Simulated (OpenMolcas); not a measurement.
**MoN$_{3}$H$_{9}$Cl$_{3}$: excited-state calculation**

The run: excited-state calculation of MoN$_{3}$H$_{9}$Cl$_{3}$ (mer-MoCl3(NH3)3), multiplicity 4. Method and program: CASPT2/ANO-RCC-VDZ, DKH2 (OpenMolcas 26.06).

The run did not end well. The geometry comes from this level: GFN2-xTB.

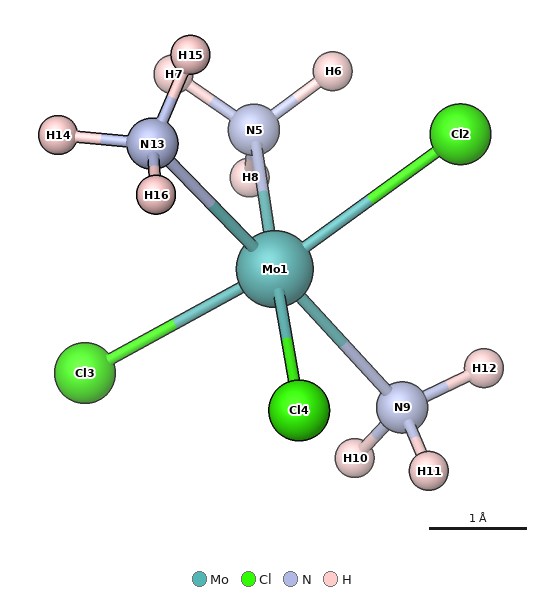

Fig. 1: The input geometry (ball-and-stick view, seen at a tilt; atoms are numbered from 1 in the order of the input). Sticks mark near contacts.

**What the run reported**

```tsv
quantity	value
outcome	ended with an error
hardware	1 thread of Arm Neoverse V1, 24 GiB of memory available, shared host
peak memory	0.087 GiB
```

Some settings of this run were drawn to be unusual or wrong (mem set to 2 (from default)). The run ended with an error.

**Input**
```
&gateway
 coord
 16
 angstrom
 Mo       0.435300       0.001980      -0.014340
 Cl       0.092580       0.003870       2.392150
 Cl       0.251630       0.012220      -2.426110
 Cl       2.812960       0.014070       0.040560
 N       -1.874600      -0.012000      -0.029890
 H       -2.179810       0.087360       0.937870
 H       -2.257630      -0.875200      -0.406120
 H       -2.255350       0.750890      -0.583890
 N        0.545790       2.272990      -0.006510
 H        0.273540       2.704470      -0.889540
 H        1.548990       2.427010       0.119950
 H        0.059920       2.730290       0.764700
 N        0.572090      -2.269040       0.016490
 H        0.224620      -2.740290      -0.818560
 H        0.165680      -2.698920       0.847620
 H        1.584300      -2.409700       0.055610
 basis
 ANO-RCC-VDZ
 group
 NoSym
 ricd

&seward

&rasscf
 fileorb
 $CurrDir/step2.RasOrb
 spin
 4
 nactel
 3 0 0
 inactive
 60
 ras2
 5
 ciroot
 10 10 1
 orblisting
 Nothing
 orbappear
 Compact

&caspt2
 multistate
 all
```

Launch command:
```bash
export MOLCAS_MEM=2
pymolcas step11.input > step11.log
```

**What the program printed**
```
--- Start Module: gateway ---

                                              &GATEWAY

                       available to each process: 2.0 MB of memory, 1 thread

---------------------------------------------------------------------------------------------
  Nr.	 Label		Type		Offset		Length	   Atime	  Address
---------------------------------------------------------------------------------------------
  1	FILETABL    	CHAR	-64622902940424	       26929           5	[0xaaaac8b0c060]
  2	DBSC        	CHAR	    -238785368	     1456001          58	[0xe570eba1c010]
---------------------------------------------------------------------------------------------
Maximal available memory for Molcas = 517070
 ?mma_allo_?D: error: out-of-memory
 label: Shells
  available (kB):          517
  required  (kB):          792

--- Stop Module: gateway /rc=-6 ---

.########################.
.# Non-zero return code #.
.########################.

    Timing: Wall=0.04 User=0.02 System=0.02
```

Timing: the OpenMolcas run behind this (16 atoms in its input) lasted 0.28 s of wall time on one thread of Arm Neoverse V1. The machine was shared, so the time is rough.
